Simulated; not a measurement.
SiHClF$_{2}$: several calculations on one system

Part 1: Relaxation

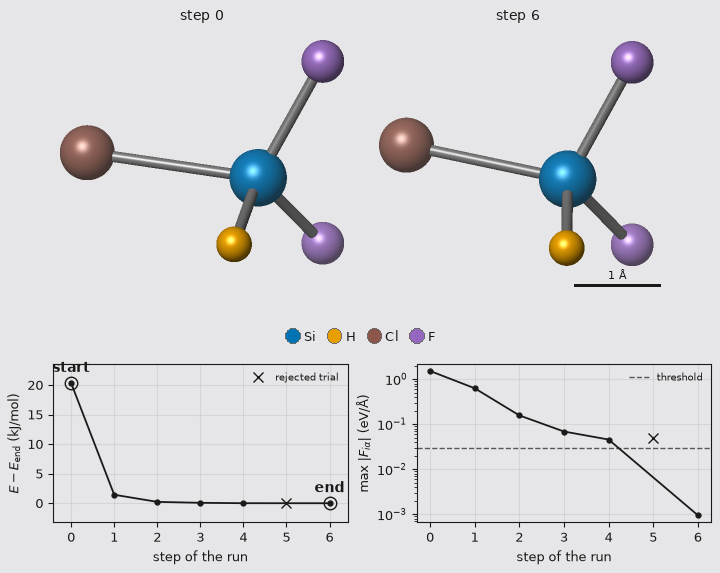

First and last geometry of a relaxation of SiHClF$_{2}$, with the history of the run. A ball-and-stick model, seen at a tilt.

The run was meant to prepare an end point of a later path (reaction) calculation, from a guessed geometry; whether the relaxed structure still is that end point isn't judged here.

The calculation used RKS PBE0-D4/6-31G*. Set-up: no spin polarisation; force threshold 0.03 eV/Å; at most 50 steps.

Question: Did the run converge, and what did it change?

Answer: It converged. The H atom moves most after the best rigid fit: 0.21 Å. Largest moves by element: H 0.21 Å, Cl 0.17 Å, F 0.08 Å, Si 0.08 Å. Near-neighbour distances that change, for instance: Cl–Si 2.079 → 2.029 Å, H–Si 1.450 → 1.469 Å. Bond angles that change, for instance: H–Si–Cl 93.6° → 110.5°, H–Si–F 115.5° → 110.3°, Cl–Si–F 112.0° → 108.8°. Over 5 accepted moves (6 points after the start) the energy falls by 20.3 kJ/mol. Largest force component: 1.5 eV/Å at the start, 0.00096 eV/Å at the end. The line search rejected the trial step at point 5 of the run, counted from 0. The run took 22 s on 1 thread of Arm Neoverse V1, with other jobs on the host, peak memory 0.13 GiB.

| step | E − E(0), kJ/mol | largest force component, eV/Å | note |
| --- | --- | --- | --- |
| 0 | 0.00 | 1.5225 |  |
| 1 | -18.91 | 0.6298 |  |
| 2 | -20.11 | 0.1575 |  |
| 3 | -20.28 | 0.0691 |  |
| 4 | -20.34 | 0.0458 |  |
| 5 | -20.34 | 0.0489 | rejected |
| 6 | -20.35 | 0.0010 |  |

Part 2: Relaxation

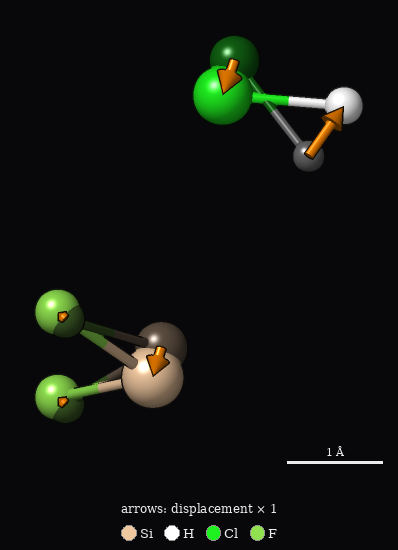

This is a relaxation of SiHClF2. The starting structure is drawn faded, the final one solid; orange arrows show the displacements, at their true length. The two geometries are superimposed by the best rigid fit.

A ball-and-stick model, seen from a free direction.

The run was meant to prepare an end point of a later path (reaction) calculation, from a guessed geometry; whether the relaxed structure still is that end point isn't judged here.

Theory: RKS PBE0-D4/6-31G*.

The input:
```yaml
crystal:
  periodic: [false, false, false]
  atoms:
    - { symbol: Si, position_ang: [-0.732809, 1.8e-05, 0.123224] }
    - { symbol: H, position_ang: [1.401612, -2.3e-05, 1.714796] }
    - { symbol: Cl, position_ang: [2.494906, 1.0e-06, 0.955016] }
    - { symbol: F, position_ang: [-0.867224, 1.242066, -0.890835] }
    - { symbol: F, position_ang: [-0.867185, -1.242061, -0.890801] }
basis:
  gaussian: { orbitals: "6-31G*" }
hamiltonian:
  xc: pbe0
  dispersion: d4
relax:
  f_tol: 0.03
  max_steps: 50
```

Command:
```bash
dft run input.yaml --threads 1 --pin off --max-ram 2048MiB --backend cpu --events-out ev --progress --plain --runs-dir out
```

Atoms of which element are displaced furthest, and by how much?

Answer. Hydrogen: up to 0.68 Å, against 0.41 Å for chlorine.

What happened in the run?

Answer. The energy falls by 0.098 eV in 9 accepted moves (11 points after the start). Largest force component: 1 eV/Å at the start, 0.0024 eV/Å at the end. The line search rejected the trial steps at points 7, 10 of the run, counted from 0. The forces were under the threshold at step 8 (counted from 0), but the run went on from there. The largest move after the best rigid fit is that of H2, 0.68 Å. By element the largest moves are H 0.68 Å, Cl 0.41 Å, Si 0.34 Å, F 0.11 Å. Among the contacts that change: Si1–Cl3 3.333 → 3.265 Å, H2–Cl3 1.331 → 1.285 Å.

Limits of the set-up: the start holds two separate molecules, 2.7 Å apart at their closest, whose relative position is a soft coordinate.

Part 3: Path

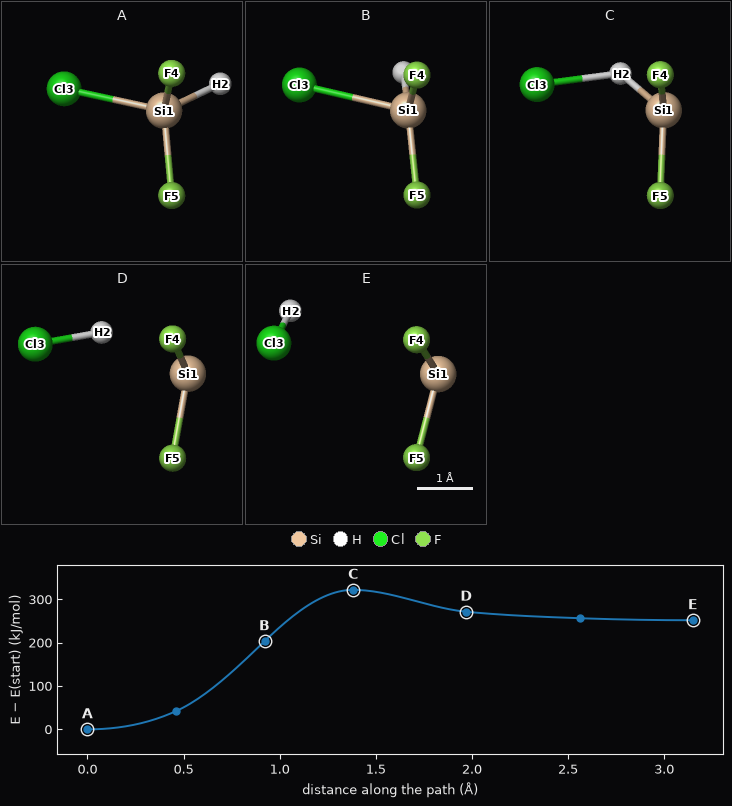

A nudged-elastic-band calculation for SiHClF₂. Images are numbered from 0 (start) to 6 (end). Frames A to E are images 0, 2, 3, 4, 6. The picture is a ball-and-stick view, seen at a tilt.

Computed with RKS PBE0-D4/6-31G* in the program. Settings: 5 movable images; climbing image; force threshold 0.03 eV/Å; iteration limit 60; starting path through a guess of the saddle point.

### Read off the barrier and say what moves.

Breaking: Si1–Cl3 (2.03 → 2.54 at the top → 3.26 Å), Si1–H2 (1.47 → 1.63 at the top → 3.67 Å). Forming: H2–Cl3 (2.89 → 1.60 at the top → 1.28 Å). Forward barrier 322.1 kJ/mol, backward barrier 70.2 kJ/mol, with image 3 at the top; the reaction energy is +251.9 kJ/mol. The band converged in 19 iterations, with a climbing image at the top.

Cost: 4.1 min on 1 thread of Arm Neoverse V1, with other jobs on the host, peak memory 0.13 GiB.
